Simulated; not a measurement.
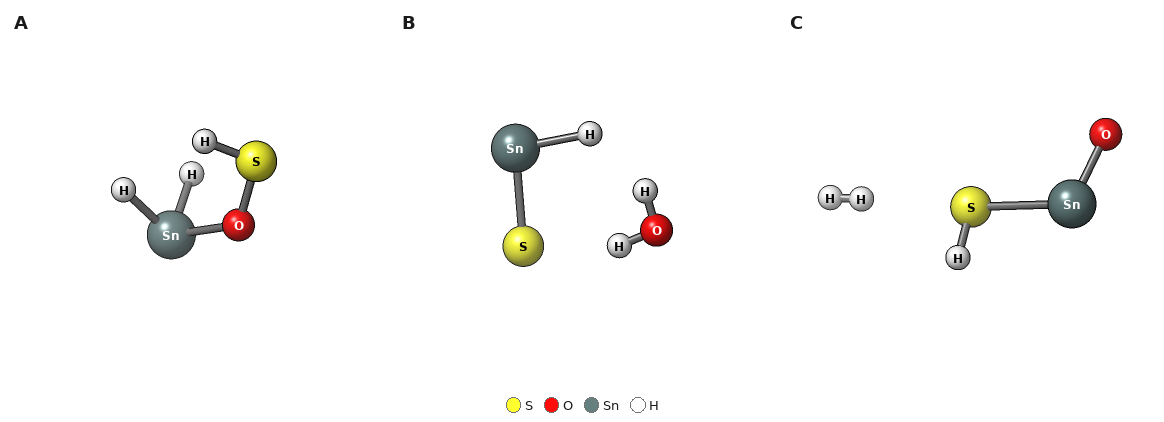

3 stationary structures of one formula. The species has charge −1 and is a spin singlet. Geometries: PBE-D4/def2-SVPD. Electronic energies: PBE-D4/def2-SVPD, without zero-point energy. No frequency run is at hand to confirm each as a minimum.

Which structure is the most stable?

B is lowest (Cs); C lies 1.020 eV above it (C1), A lies 2.170 eV above it (C1).

Cost: 3 timed runs behind this (inputs of 6 atoms) took 42 to 88 s of wall time each, on 2 threads of Arm Neoverse V1. The hosts were shared, so the times are rough. The program was a development build.
